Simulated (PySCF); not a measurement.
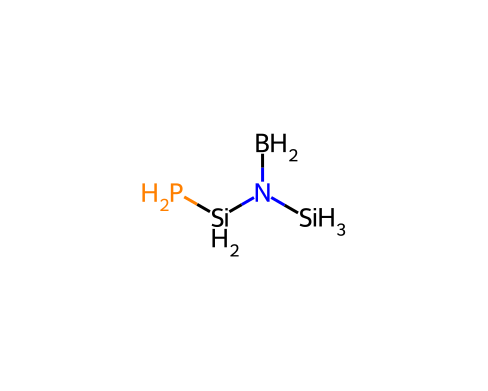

Structural formula above. The computed structure is the end point of a PBE0-D3(BJ)/def2-SVP optimisation. No frequency run is at hand to confirm it as a minimum.

Describe the 3D structure.

Formula BH₉NPSi₂. Its SMILES string is `BN([SiH3])[SiH2]P`. It has no ring. Among its groups: Si–H bond, Si–N bond, B–H bond. This geometry has C1 symmetry. Coordination: 1 B trigonal planar; 1 N trigonal planar; 2 Si tetrahedral; 1 P trigonal pyramidal.

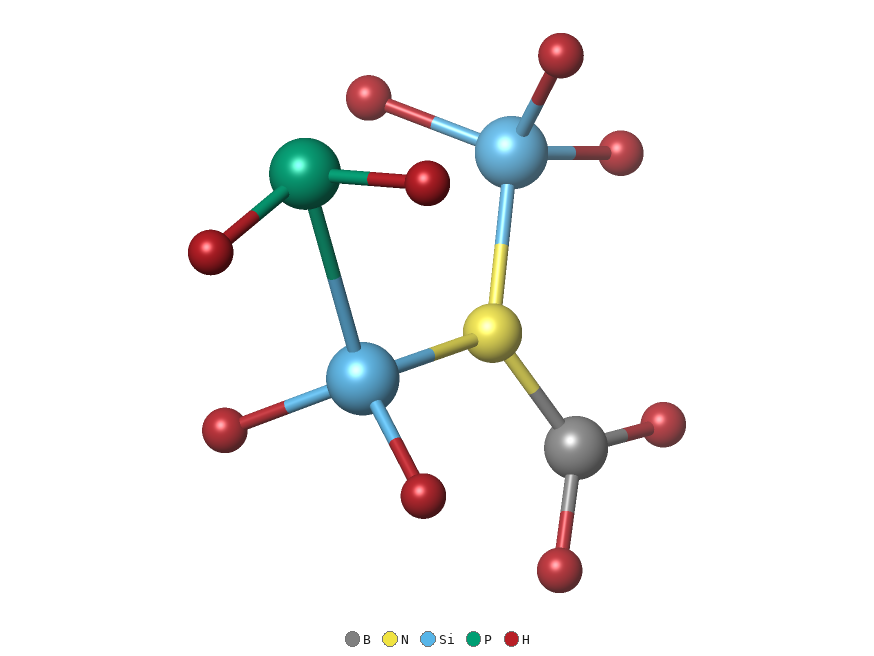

Timing: the PBE0-D3(BJ)/def2-SVP geometry optimisation behind this (14 atoms in its input) took 1.7 min (wall time) on one thread of Arm Neoverse V2, with a peak memory of 0.5 GiB. The host was shared with other jobs.
